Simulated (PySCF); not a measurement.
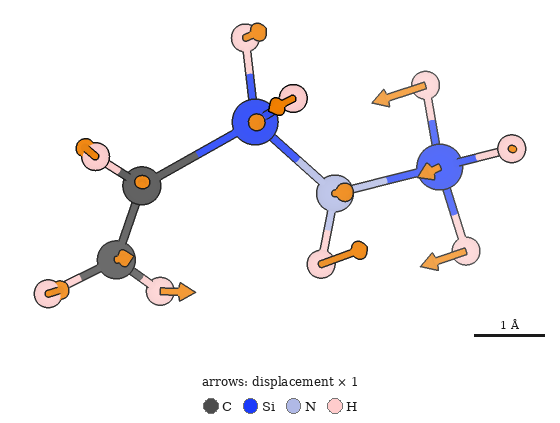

This is a relaxation of C2H9NSi2. The starting structure is drawn; orange arrows show the displacements, at their true length. The two geometries are superimposed by the best rigid fit.

A ball-and-stick model, seen from a free direction.

The start comes from GFN2-xTB. Its atoms were then displaced at random by about 0.01 Å.

These are results of PySCF, PBE0-D3(BJ)/def2-SVP geometry optimisation, gas phase, not measurements. 

Q: Atoms of which element are displaced furthest, and by how much?

A: Hydrogen: up to 1.27 Å, against 0.65 Å for nitrogen.

Q: What happened in the run?

A: The energy falls by 0.261 eV in 16 geometry steps. The atom that moves furthest after the best rigid fit is an H atom (1.27 Å). Largest moves by element: H 1.27 Å, N 0.65 Å, Si 0.40 Å, C 0.36 Å. Among the contacts that change: H–Si 1.441 → 1.492 Å, N–Si 1.696 → 1.739 Å, C–H 1.060 → 1.097 Å, H–Si 1.459 → 1.495 Å. Bond angles that change, for instance: N–Si–H 105.1° → 111.1°, Si–C–H 114.6° → 119.3°, H–Si–H 113.6° → 109.5°. Among other motions, groups turn about N–Si by about 60°, N–Si by about 35°. The run took 2.7 min on 1 thread of Arm Neoverse N1, on a shared host.
